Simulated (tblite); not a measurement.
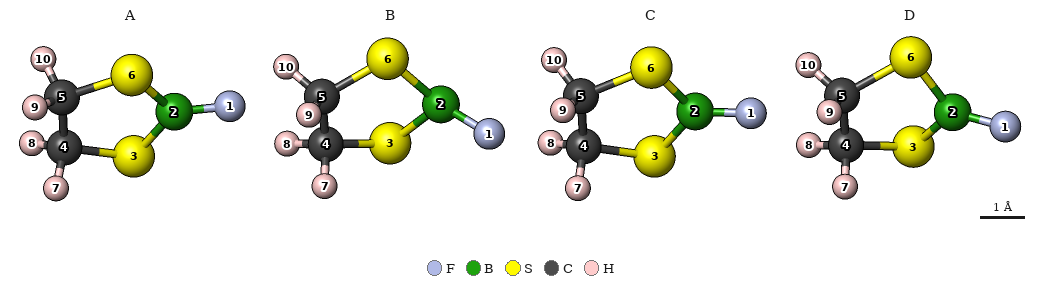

4 geometries from one relaxation of C2H4BFS2 (charge +1, multiplicity 2), in shuffled order. Style: ball-and-stick. Shown from a free direction.

The calculation used GFN2-xTB geometry optimisation, gas phase (tblite 0.8.0). 

> Put them in the order of the run, from the start to the converged end.

B, D, C, A. They are steps 0, 5, 14, 50, at +38.1 kcal/mol, +8.95 kcal/mol, +2.05 kcal/mol relative to the last. The largest move after the best rigid fit is that of F1, 0.86 Å. Largest moves by element: F 0.86 Å, S 0.62 Å, H 0.46 Å, B 0.28 Å, C 0.09 Å. Near-neighbour distances that change, for instance: F1–B2 1.467 → 1.294 Å, B2–S3 1.894 → 1.815 Å, B2–S6 1.883 → 1.814 Å, C4–C5 1.462 → 1.517 Å. Among the angles between lasting bonds that change: S3–B2–S6 99.7° → 115.3°, B2–S6–C5 103.4° → 96.4°, S6–C5–H10 111.0° → 105.6°. Over 50 geometry steps the energy falls by 38.1 kcal/mol. Cost: 0.22 s on 1 thread of Arm Neoverse V2, on a shared host.
